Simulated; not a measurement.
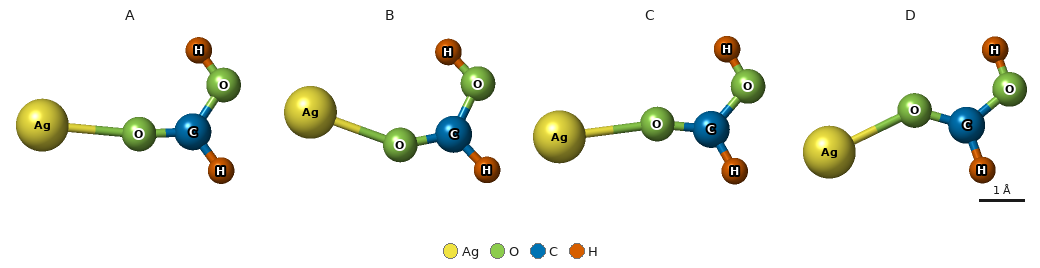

4 geometries from one relaxation of CH$_{2}$AgO$_{2}$ (charge +1), in shuffled order. A ball-and-stick model, seen at a tilt.

The calculation used RKS PBE0-D4/def2-TZVP. (force threshold 0.005 eV/Å; at most 200 steps)

> Put them in the order of the run, from the start to the converged end.

B, A, C, D. They are steps 0, 7, 9, 16, at +0.162 eV, +0.118 eV, +0.100 eV relative to the last. After 14 accepted moves (16 points after the start) the energy has fallen by 0.162 eV. The largest force component goes from 1.5 to 0.0043 eV/Å. The line search rejected the trial steps at points 2, 15 of the run, counted from 0. The largest move after the best rigid fit is that of the Ag atom, 0.92 Å. Largest moves by element: Ag 0.92 Å, O 0.81 Å, H 0.61 Å, C 0.26 Å. Near-neighbour distances that change, for instance: C–H 1.114 → 1.094 Å, Ag–O 2.161 → 2.178 Å, C–O 1.307 → 1.292 Å, C–O 1.239 → 1.224 Å. Bond angles that change, for instance: Ag–O–C 148.0° → 137.4°, O–C–O 127.5° → 123.6°, O–C–H 120.5° → 124.3°. Cost: 14 s on 4 threads of AMD EPYC 9R45 96-Core, on a shared host.
